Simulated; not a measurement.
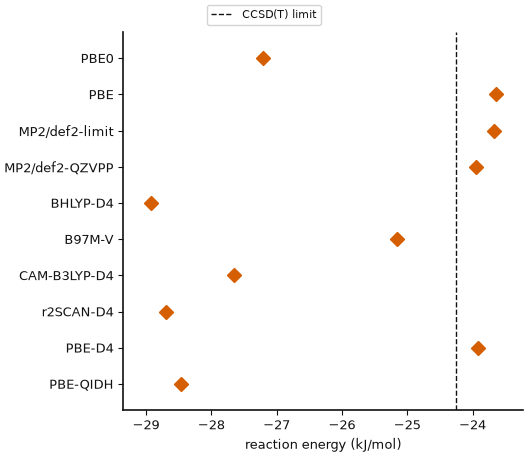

Electronic reaction energy of NaHS ([Na][SH]) + HfH₃O₃Br ([OH][Hf]([OH])([OH])[Br]) → NaBr ([Na][Br]) + HfH₄SO₃ ([OH][Hf]([OH])([OH])[SH]) (SMILES in brackets) at several levels (functionals in def2-TZVPP unless a basis is named), isolated molecules at PBE0-D4 triple-zeta geometries, minima by their frequencies, no zero-point or thermal terms. The line is frozen-core CCSD(T) at the basis limit (MP2 extrapolated from triple and quadruple zeta, plus CCSD(T) less MP2 in a smaller set). PBE-QIDH holds a correlation term that converges slowly with the basis, so part of the distance to the limit is basis error. No dispersion term is added to PBE0, PBE and PBE-QIDH. The distance of MP2/def2-QZVPP to the limit includes basis error. Core potentials past Kr.

**What range do the values span, the line included?**

From −28.9 kJ/mol (BHLYP-D4) to −23.6 kJ/mol (PBE).

**Give the values.**

```csv
level,kJ/mol,less CCSD(T) limit
PBE0,−27.2,−2.9
PBE,−23.6,0.6
MP2/def2-limit,−23.7,0.6
MP2/def2-QZVPP,−23.9,0.3
BHLYP-D4,−28.9,−4.7
B97M-V,−25.2,−0.9
CAM-B3LYP-D4,−27.6,−3.4
r2SCAN-D4,−28.7,−4.4
PBE-D4,−23.9,0.3
PBE-QIDH,−28.5,−4.2
CCSD(T) limit,−24.3,0.0
```

Note: no scalar relativity up to krypton; outer-core shells are correlated without core-valence functions, which makes the correlated values less sure; spin-orbit coupling is left out, and with Hf it can shift these values.
